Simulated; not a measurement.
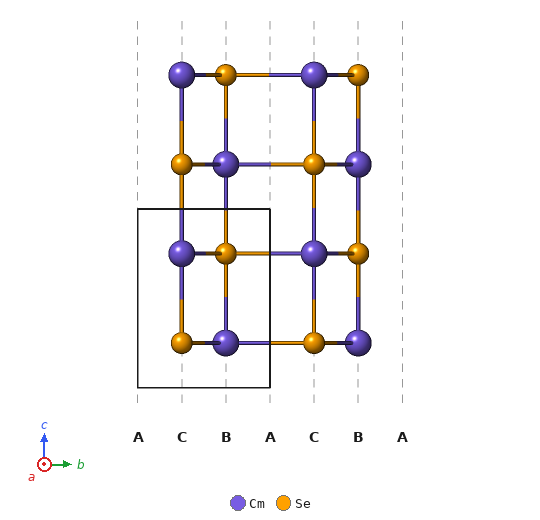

The picture looks along a close-packed row of the hexagonal mesh; c points upwards. The dashed lines mark the three columns A (0, 0), B (1/3, 2/3) and C (2/3, 1/3). The sequence starts with the first layer at or above the cell's origin.

CmSe (space group P6_3/mmc, No. 194): coordinates from a relaxation at fixed volume with DFT PBEsol, scalar-relativistic, plane waves, PAW; the starting structure was generated, so it need not be a known form of this composition.

List the layers of one repeat.

Cm(B)+Se(C) – Se(B)+Cm(C) (two layers in 5.73 Å).

The PBEsol fixed-volume relaxation behind this (4 atoms in its input) took 1.7 min (wall time) on 4 threads (processor not recorded). The program was a development build.
